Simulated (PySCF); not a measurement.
# C₆H₁₀N₂O₂Sn (SnEt2(NCO)2): what the fields show

```xyz
21

Sn    0.2903   -0.0117    0.2398
C    -0.0768   -0.0342    2.3459
C    -1.5689    0.0388    2.6384
H     0.4706    0.8157    2.7822
H     0.3774   -0.9553    2.7430
H    -1.7582    0.0283    3.7236
H    -2.0155    0.9590    2.2320
H    -2.1090   -0.8140    2.1995
C     2.1712    0.0232   -0.7802
C     1.9825    0.0442   -2.2899
H     2.7349   -0.8621   -0.4470
H     2.7144    0.9110   -0.4206
H     2.9549    0.0594   -2.8074
H     1.4350   -0.8431   -2.6431
H     1.4202    0.9327   -2.6154
N    -0.7453    1.5978   -0.4635
C    -1.6286    2.1263   -1.0846
O    -2.4716    2.6878   -1.6732
N    -0.7129   -1.6269   -0.4919
C    -1.4654   -2.2197   -1.2169
O    -2.1860   -2.8413   -1.9003
```

Geometry: PBE0-D3(BJ)/def2-SVP; core potentials replace the inner electrons of Sn.

All numbers below come from PBE0/def2-SVPD, SCF density, gas phase, scalar-relativistic core potentials on the heavy atoms in PySCF.

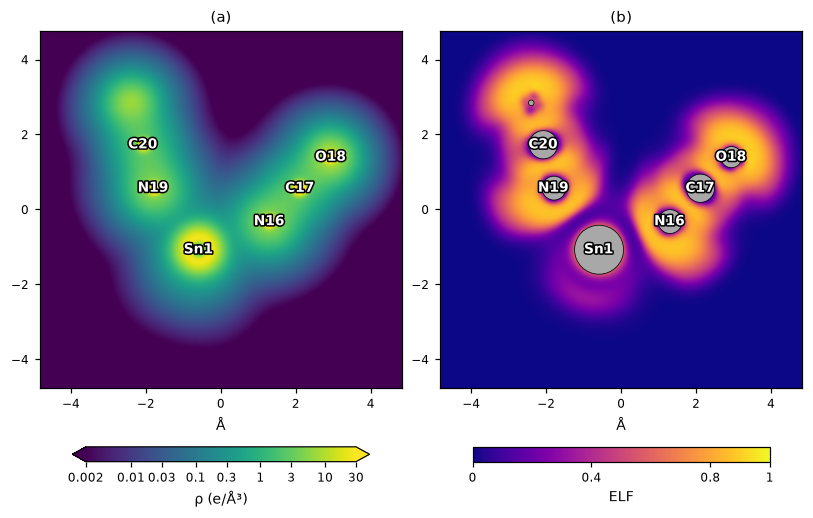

Figure 1. (a) electron density; (b) ELF on the plane of atoms N16, Sn1 and N19. Grey discs cover the atomic cores in the ELF map.

Q: Read the bonding off the picture.

A: Atoms in the plane: Sn, N, C and O. C–O (1.17 Å): ρ is about 3.5 e/Å³ halfway; the ELF peaks at about 0.85 between the atoms; a short, multiple covalent bond. C–N (1.20 Å): ρ is about 3 e/Å³ halfway; the ELF peaks at about 0.85 between the atoms; a short, multiple covalent bond. Sn–N (2.04 Å): ρ at the midpoint is about 0.67 e/Å³; the ELF peaks at about 0.85 in the valence shell of N, 0.6 Å from its nucleus, and drops to about 0.15 between the two atoms. The ELF also peaks beside N16, N19, O18 and O21, away from the bonds: lone-pair regions.

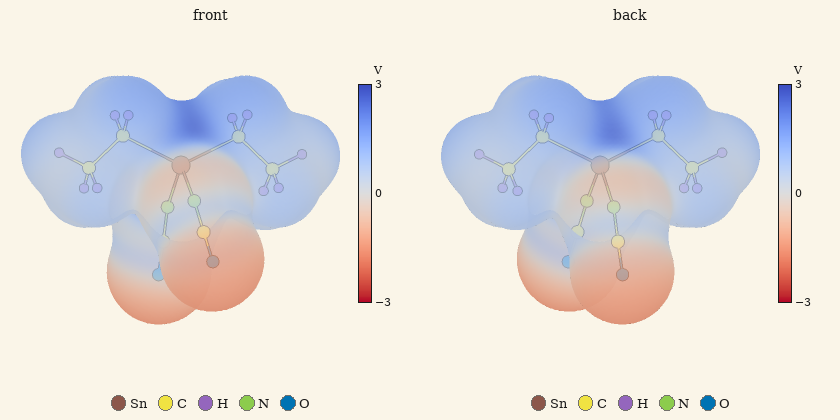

Figure 2. The electrostatic potential painted on the density surface at 0.002 e/bohr³, seen from the front and from behind; red is negative and blue positive.

Q: Describe the electrostatic potential map.

A: The most negative region (about −1.4 V) lies over O18 and O21, the most positive (about +2.3 V) over Sn1.

Q: How polar is the molecule by this calculation?

A: Its dipole moment is 6.31 D.

Run time: the TDDFT PBE0/def2-SVPD run behind this (21 atoms in its input) took 4.7 min (wall time) on one thread of Arm Neoverse N1, with a peak memory of 1.5 GiB. The host was shared with other jobs, which can slow a run.
